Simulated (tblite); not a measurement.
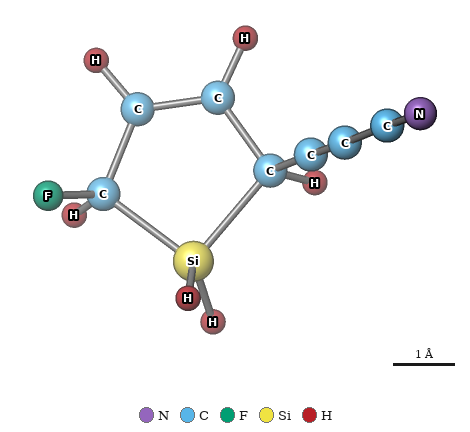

*The input geometry (ball-and-stick view, seen at a tilt).*

Bond lengths as drawn: C–C 1.21 to 1.53 Å, C–F 1.35 Å, C–H 1.08 to 1.10 Å, C–N 1.17 Å, C–Si 1.90 to 1.95 Å and H–Si 1.48 to 1.50 Å.

# C7H6FNSi: geometry relaxation (part 1 of 4)

- system: C7H6FNSi
- method: GFN2-xTB geometry optimisation, gas phase (tblite 0.8.0)

Log
```
step      E/eV     max force
  0    -741.95233    3.843
  1    -742.18647    4.870
  2    -742.40375    2.823
  3    -742.43468    4.184
  4    -742.54204    1.211
  5    -742.57258    0.874
  6    -742.59583    0.507
  7    -742.61133    0.389
  8    -742.61846    0.238
  9    -742.62382    0.174
 10    -742.62690    0.158
 11    -742.63006    0.155
 12    -742.63194    0.117
 13    -742.63293    0.088
 14    -742.63345    0.050
 15    -742.63384    0.049
 16    -742.63415    0.044
 17    -742.63443    0.053
 18    -742.63471    0.043
 19    -742.63503    0.055
 20    -742.63539    0.053
 21    -742.63571    0.037
 22    -742.63591    0.032
 23    -742.63602    0.027
 24    -742.63611    0.031
 25    -742.63623    0.034
 26    -742.63641    0.040
 27    -742.63661    0.034
 28    -742.63675    0.031
 29    -742.63686    0.030
 30    -742.63698    0.032
 31    -742.63714    0.036
 32    -742.63730    0.031
 33    -742.63742    0.029
 34    -742.63754    0.034
 35    -742.63767    0.035
 36    -742.63784    0.036
 37    -742.63799    0.038
 38    -742.63808    0.031
 39    -742.63815    0.021
 40    -742.63823    0.021
 41    -742.63832    0.026
 42    -742.63842    0.038
 43    -742.63854    0.046
 44    -742.63867    0.041
 45    -742.63880    0.026
 46    -742.63888    0.018
 47    -742.63892    0.020
 48    -742.63896    0.021
 49    -742.63903    0.024
 50    -742.63910    0.022
 51    -742.63915    0.016
 52    -742.63917    0.016
 53    -742.63920    0.014
 54    -742.63924    0.021
 55    -742.63930    0.021
 56    -742.63935    0.017
 57    -742.63939    0.013
 58    -742.63942    0.016
 59    -742.63947    0.019
 60    -742.63955    0.022
 61    -742.63966    0.029
 62    -742.63979    0.037
 63    -742.63994    0.036
 64    -742.64015    0.050
 65    -742.64043    0.058
 66    -742.64073    0.041
 67    -742.64101    0.036
 68    -742.64128    0.042
 69    -742.64167    0.057
 70    -742.64225    0.073
 71    -742.64283    0.059
 72    -742.64187    0.187
 73    -742.64329    0.044
 74    -742.64344    0.032
 75    -742.64381    0.057
 76    -742.64407    0.054
 77    -742.64439    0.042
 78    -742.64458    0.031
 79    -742.64471    0.034
 80    -742.64481    0.037
 81    -742.64491    0.026
 82    -742.64502    0.021
 83    -742.64512    0.020
 84    -742.64518    0.017
 85    -742.64522    0.013
 86    -742.64527    0.016
 87    -742.64532    0.019
 88    -742.64537    0.016
 89    -742.64540    0.010
 90    -742.64542    0.010
```

Trajectory as extended XYZ (Å, eV, eV/Å), 51 of the 91 frames kept, from step=0 to step=90
```
16
Properties=species:S:1:pos:R:3:forces:R:3 step=0 energy=-741.95233
N     5.2520   -0.0821    1.0772   -3.6170  -0.3340  -1.2550
C     4.1450   -0.1902    0.6985   -1.0410  -0.2150  -0.2860
C     2.7062   -0.3579    0.2140    3.3940   0.4680   1.1040
C     1.5656   -0.4698   -0.1871    0.1380  -0.2270  -0.0960
C     0.1862   -0.6288   -0.6572    0.3720   0.4020   0.2230
C    -0.3134    0.6843   -1.2474   -0.8900   0.2870   0.6680
C    -1.4049    1.2557   -0.7133    0.8190  -0.5840  -0.3320
C    -2.0908    0.5620    0.4410    0.1930  -0.6100  -1.1070
F    -2.0695    1.3367    1.5496   -0.3320   0.8530   0.8530
Si   -1.0898   -1.0212    0.7671    0.8300  -0.7740   0.4020
H     0.1120   -1.4201   -1.4198    0.3750   0.2040   0.1330
H     0.2178    1.1431   -2.0716    0.0240  -0.1540   0.1080
H    -1.8067    2.1968   -1.0611    0.0420  -0.0690   0.0230
H    -3.1326    0.3243    0.1873   -0.1060   0.3710   0.1320
H    -1.8519   -2.2546    0.4514    0.1680   0.2960   0.0630
H    -0.4327   -1.0692    2.1144   -0.3690   0.0880  -0.6330
16
Properties=species:S:1:pos:R:3:forces:R:3 step=2 energy=-742.40375
N     5.1627   -0.0900    1.0460   -2.3540  -0.2300  -0.8040
C     4.0573   -0.2032    0.6712    2.2480   0.2010   0.7820
C     2.7820   -0.3456    0.2373   -2.6490  -0.2500  -0.9440
C     1.6200   -0.4730   -0.1739    0.5140   0.0140   0.0550
C     0.2017   -0.6143   -0.6484    1.2400   0.0830   0.4840
C    -0.3290    0.6883   -1.2318    1.4510  -0.5430  -0.5150
C    -1.3907    1.2436   -0.7190   -1.1260   0.5760   0.4820
C    -2.0825    0.5424    0.4077    0.0980   0.1740   0.8250
F    -2.0823    1.3641    1.5740   -0.1530  -0.3280  -0.7040
Si   -1.0590   -1.0488    0.7806    0.2040   0.1130  -0.3830
H     0.1271   -1.4109   -1.4140    0.4180   0.3400   0.2260
H     0.2170    1.1357   -2.0646   -0.1010  -0.1900   0.2760
H    -1.8037    2.1913   -1.0594    0.1090  -0.2560   0.0450
H    -3.1367    0.3390    0.1920   -0.0010   0.2290   0.0260
H    -1.8454   -2.2437    0.4537    0.0750   0.0290  -0.0010
H    -0.4461   -1.0659    2.0917    0.0280   0.0370   0.1500
16
Properties=species:S:1:pos:R:3:forces:R:3 step=4 energy=-742.54204
N     5.1407   -0.0919    1.0383   -0.3560  -0.0300  -0.1220
C     4.0544   -0.2046    0.6708   -0.4620  -0.0700  -0.1500
C     2.7582   -0.3469    0.2283   -0.6920  -0.0500  -0.2630
C     1.6117   -0.4757   -0.1803    0.3170  -0.0130   0.0090
C     0.2308   -0.6116   -0.6368    0.1360   0.0200   0.0320
C    -0.3076    0.6805   -1.2353   -0.6610   0.3320   0.7260
C    -1.4040    1.2485   -0.7127    0.9420  -0.7080  -0.2780
C    -2.0803    0.5448    0.4238   -0.0040  -0.0390   0.1400
F    -2.0870    1.3588    1.5602   -0.1310   0.0100  -0.1240
Si   -1.0515   -1.0475    0.7721    0.2160   0.0820  -0.1560
H     0.1390   -1.4020   -1.4078    0.4350   0.2530   0.2220
H     0.2160    1.1316   -2.0595    0.1520  -0.0190  -0.0760
H    -1.8019    2.1866   -1.0589   -0.0450   0.0160  -0.0570
H    -3.1367    0.3453    0.1932    0.0620   0.1480   0.0690
H    -1.8431   -2.2422    0.4537    0.1010   0.0430  -0.0220
H    -0.4464   -1.0648    2.0938   -0.0100   0.0260   0.0490
16
Properties=species:S:1:pos:R:3:forces:R:3 step=5 energy=-742.57258
N     5.1299   -0.0928    1.0346   -0.6250  -0.0610  -0.2100
C     4.0410   -0.2066    0.6666    0.0900  -0.0060   0.0300
C     2.7514   -0.3469    0.2254   -0.3610  -0.0190  -0.1400
C     1.6113   -0.4772   -0.1829    0.0070  -0.0120  -0.0830
C     0.2397   -0.6102   -0.6335   -0.1830   0.0780   0.0020
C    -0.3144    0.6844   -1.2242    0.8230  -0.2390  -0.1720
C    -1.3913    1.2380   -0.7161   -0.5580   0.2730   0.3380
C    -2.0797    0.5439    0.4279    0.0750  -0.0860  -0.0280
F    -2.0903    1.3590    1.5565   -0.0920   0.0780  -0.0440
Si   -1.0457   -1.0470    0.7685    0.1560   0.0390  -0.0450
H     0.1484   -1.3962   -1.4031    0.3950   0.1820   0.1220
H     0.2181    1.1303   -2.0595   -0.0060  -0.1210   0.1650
H    -1.8022    2.1859   -1.0596    0.1060  -0.2990   0.0300
H    -3.1359    0.3493    0.1947    0.0660   0.1180   0.0340
H    -1.8409   -2.2409    0.4535    0.1160   0.0500  -0.0310
H    -0.4471   -1.0640    2.0942   -0.0080   0.0250   0.0320
16
Properties=species:S:1:pos:R:3:forces:R:3 step=7 energy=-742.61133
N     5.0982   -0.0955    1.0238    0.0380   0.0010   0.0220
C     4.0144   -0.2111    0.6580   -0.0890  -0.0100  -0.0530
C     2.7339   -0.3466    0.2179    0.0700   0.0170   0.0240
C     1.6041   -0.4806   -0.1923   -0.2010   0.0100  -0.0550
C     0.2458   -0.6044   -0.6272   -0.3840   0.0010  -0.0610
C    -0.2960    0.6832   -1.2134   -0.0600   0.1400   0.0660
C    -1.3911    1.2320   -0.7095    0.1370  -0.0470   0.0220
C    -2.0756    0.5389    0.4319    0.0220  -0.0140  -0.0620
F    -2.0991    1.3635    1.5508   -0.0150   0.0890   0.0780
Si   -1.0309   -1.0461    0.7628   -0.0540   0.0000   0.1440
H     0.1786   -1.3817   -1.3931    0.2160  -0.0680  -0.1300
H     0.2217    1.1234   -2.0527    0.1150  -0.0180   0.0390
H    -1.7982    2.1724   -1.0595    0.0330  -0.1430  -0.0100
H    -3.1326    0.3598    0.1980    0.0230  -0.0110  -0.0080
H    -1.8322   -2.2364    0.4518    0.1270   0.0320  -0.0480
H    -0.4486   -1.0617    2.0955    0.0220   0.0210   0.0310
16
Properties=species:S:1:pos:R:3:forces:R:3 step=9 energy=-742.62382
N     5.0871   -0.0967    1.0206   -0.0030  -0.0060   0.0060
C     4.0037   -0.2129    0.6530   -0.0830  -0.0030  -0.0550
C     2.7220   -0.3466    0.2132    0.0250   0.0070   0.0070
C     1.5916   -0.4807   -0.1976   -0.0530   0.0480   0.0890
C     0.2301   -0.6033   -0.6282    0.0380  -0.1010  -0.0460
C    -0.2896    0.6887   -1.2070   -0.1060  -0.0050  -0.0290
C    -1.3860    1.2286   -0.7043    0.0520   0.0140   0.0080
C    -2.0731    0.5373    0.4326   -0.0170   0.0590   0.0710
F    -2.1032    1.3690    1.5512    0.0100   0.0270   0.0190
Si   -1.0291   -1.0447    0.7682   -0.0930   0.0020   0.1170
H     0.2026   -1.3796   -1.3967    0.0270  -0.0720  -0.1560
H     0.2301    1.1200   -2.0476    0.1220   0.0340   0.0180
H    -1.7951    2.1597   -1.0603   -0.0350   0.0430  -0.0310
H    -3.1297    0.3631    0.1987   -0.0010  -0.0390  -0.0300
H    -1.8216   -2.2335    0.4482    0.0750  -0.0310  -0.0450
H    -0.4473   -1.0596    2.0990    0.0420   0.0240   0.0570
16
Properties=species:S:1:pos:R:3:forces:R:3 step=11 energy=-742.63006
N     5.0810   -0.0978    1.0192   -0.0930  -0.0170  -0.0340
C     3.9976   -0.2133    0.6485    0.0010   0.0140  -0.0040
C     2.7155   -0.3464    0.2106   -0.0570   0.0000  -0.0220
C     1.5815   -0.4772   -0.1939    0.0300   0.0230   0.1030
C     0.2221   -0.6097   -0.6325    0.1060  -0.0680  -0.0200
C    -0.2906    0.6895   -1.2076    0.0250  -0.1390  -0.0650
C    -1.3825    1.2296   -0.7002   -0.0490   0.0510  -0.0040
C    -2.0730    0.5404    0.4369   -0.0080   0.0320   0.0350
F    -2.1044    1.3740    1.5533   -0.0100   0.0240   0.0110
Si   -1.0345   -1.0432    0.7783    0.0380   0.0200  -0.0380
H     0.2160   -1.3836   -1.4093   -0.0480   0.0100  -0.0390
H     0.2423    1.1205   -2.0431    0.0360   0.0150   0.0660
H    -1.7958    2.1560   -1.0625   -0.0300   0.0840  -0.0060
H    -3.1281    0.3618    0.1969    0.0050  -0.0090  -0.0060
H    -1.8113   -2.2348    0.4431    0.0220  -0.0660  -0.0260
H    -0.4435   -1.0568    2.1052    0.0310   0.0260   0.0490
16
Properties=species:S:1:pos:R:3:forces:R:3 step=13 energy=-742.63293
N     5.0750   -0.0991    1.0173   -0.0070  -0.0070  -0.0120
C     3.9925   -0.2129    0.6454    0.0050   0.0170   0.0170
C     2.7119   -0.3459    0.2091   -0.0210   0.0080  -0.0050
C     1.5761   -0.4747   -0.1873   -0.0220  -0.0190   0.0210
C     0.2227   -0.6161   -0.6355   -0.0270   0.0000  -0.0010
C    -0.2923    0.6840   -1.2102   -0.0030  -0.0420  -0.0060
C    -1.3812    1.2317   -0.6995   -0.0130   0.0040  -0.0270
C    -2.0731    0.5436    0.4403    0.0210   0.0020  -0.0300
F    -2.1057    1.3780    1.5552   -0.0180   0.0150  -0.0050
Si   -1.0349   -1.0420    0.7816    0.0670  -0.0100  -0.0560
H     0.2201   -1.3855   -1.4179   -0.0390   0.0140   0.0190
H     0.2504    1.1214   -2.0371   -0.0070  -0.0120   0.0590
H    -1.7974    2.1584   -1.0638    0.0210   0.0240   0.0210
H    -3.1271    0.3606    0.1958    0.0140   0.0110   0.0180
H    -1.8045   -2.2387    0.4392    0.0280  -0.0290  -0.0010
H    -0.4401   -1.0539    2.1104    0.0020   0.0250  -0.0120
16
Properties=species:S:1:pos:R:3:forces:R:3 step=14 energy=-742.63345
N     5.0737   -0.0995    1.0167    0.0210  -0.0030  -0.0030
C     3.9912   -0.2124    0.6451   -0.0080   0.0130   0.0140
C     2.7110   -0.3456    0.2088   -0.0020   0.0110   0.0040
C     1.5748   -0.4748   -0.1855   -0.0330  -0.0240  -0.0030
C     0.2229   -0.6173   -0.6360   -0.0490   0.0090   0.0000
C    -0.2930    0.6819   -1.2108   -0.0240   0.0080   0.0130
C    -1.3811    1.2320   -0.7002    0.0010  -0.0110  -0.0190
C    -2.0727    0.5443    0.4402    0.0200  -0.0060  -0.0270
F    -2.1063    1.3791    1.5554   -0.0120   0.0060  -0.0180
Si   -1.0331   -1.0421    0.7806    0.0320  -0.0180  -0.0240
H     0.2196   -1.3854   -1.4189   -0.0280  -0.0010   0.0140
H     0.2516    1.1213   -2.0347    0.0000  -0.0120   0.0350
H    -1.7973    2.1598   -1.0635    0.0330   0.0080   0.0210
H    -3.1266    0.3607    0.1961    0.0150   0.0080   0.0180
H    -1.8027   -2.2402    0.4386    0.0370  -0.0120   0.0050
H    -0.4395   -1.0528    2.1110   -0.0040   0.0240  -0.0300
16
Properties=species:S:1:pos:R:3:forces:R:3 step=16 energy=-742.63415
N     5.0726   -0.1002    1.0155    0.0120   0.0000  -0.0030
C     3.9894   -0.2112    0.6456   -0.0190   0.0050   0.0050
C     2.7089   -0.3446    0.2084    0.0010   0.0120   0.0110
C     1.5720   -0.4761   -0.1833   -0.0060  -0.0160  -0.0170
C     0.2209   -0.6185   -0.6366   -0.0130   0.0040  -0.0010
C    -0.2944    0.6797   -1.2110   -0.0100   0.0390   0.0170
C    -1.3815    1.2322   -0.7016    0.0020  -0.0110   0.0090
C    -2.0712    0.5446    0.4392   -0.0030  -0.0170   0.0030
F    -2.1077    1.3805    1.5543    0.0080  -0.0060  -0.0280
Si   -1.0300   -1.0430    0.7786   -0.0380  -0.0060   0.0210
H     0.2176   -1.3855   -1.4195   -0.0200  -0.0190  -0.0010
H     0.2534    1.1207   -2.0300    0.0170   0.0010  -0.0130
H    -1.7952    2.1619   -1.0621    0.0310   0.0070   0.0130
H    -3.1252    0.3612    0.1973    0.0020  -0.0060   0.0050
H    -1.7983   -2.2427    0.4380    0.0360  -0.0060   0.0070
H    -0.4388   -1.0500    2.1101    0.0000   0.0200  -0.0300
16
Properties=species:S:1:pos:R:3:forces:R:3 step=18 energy=-742.63471
N     5.0718   -0.1010    1.0140   -0.0260   0.0000  -0.0110
C     3.9872   -0.2096    0.6465   -0.0090  -0.0010  -0.0010
C     2.7063   -0.3429    0.2087   -0.0180   0.0080   0.0100
C     1.5692   -0.4782   -0.1825    0.0250  -0.0050  -0.0170
C     0.2178   -0.6195   -0.6375    0.0280  -0.0080   0.0000
C    -0.2954    0.6800   -1.2103    0.0390   0.0040  -0.0010
C    -1.3821    1.2320   -0.7018    0.0040   0.0050   0.0160
C    -2.0703    0.5438    0.4385   -0.0270  -0.0060   0.0100
F    -2.1082    1.3816    1.5516    0.0190  -0.0030  -0.0030
Si   -1.0301   -1.0439    0.7783   -0.0380   0.0170   0.0110
H     0.2145   -1.3870   -1.4202   -0.0190  -0.0090   0.0010
H     0.2564    1.1202   -2.0266    0.0130   0.0130  -0.0250
H    -1.7912    2.1642   -1.0598    0.0110   0.0140   0.0120
H    -3.1240    0.3610    0.1986   -0.0240  -0.0200  -0.0110
H    -1.7917   -2.2457    0.4379    0.0110  -0.0270   0.0050
H    -0.4380   -1.0460    2.1075    0.0120   0.0170   0.0030
16
Properties=species:S:1:pos:R:3:forces:R:3 step=20 energy=-742.63539
N     5.0695   -0.1017    1.0116   -0.0280   0.0040  -0.0050
C     3.9834   -0.2077    0.6476    0.0040  -0.0040  -0.0060
C     2.7025   -0.3400    0.2103   -0.0210   0.0010   0.0090
C     1.5671   -0.4816   -0.1833    0.0160  -0.0020  -0.0200
C     0.2157   -0.6211   -0.6385    0.0140  -0.0090   0.0000
C    -0.2941    0.6811   -1.2092    0.0460  -0.0250  -0.0100
C    -1.3818    1.2319   -0.7012    0.0220   0.0130  -0.0030
C    -2.0713    0.5424    0.4380   -0.0250   0.0210  -0.0170
F    -2.1073    1.3826    1.5482    0.0100   0.0000   0.0300
Si   -1.0329   -1.0439    0.7786    0.0160   0.0120  -0.0150
H     0.2089   -1.3896   -1.4209   -0.0110   0.0080   0.0080
H     0.2610    1.1207   -2.0244   -0.0040   0.0150  -0.0050
H    -1.7851    2.1681   -1.0557   -0.0030   0.0020   0.0170
H    -3.1246    0.3590    0.1992   -0.0390  -0.0140  -0.0210
H    -1.7826   -2.2517    0.4383   -0.0130  -0.0360   0.0070
H    -0.4360   -1.0395    2.1044    0.0150   0.0130   0.0300
```

Cost: the GFN2-xTB geometry optimisation behind this (16 atoms in its input) needed 0.71 s on one thread of Arm Neoverse V1, with a peak memory of 0.18 GiB. The host was shared, so the time is rough.
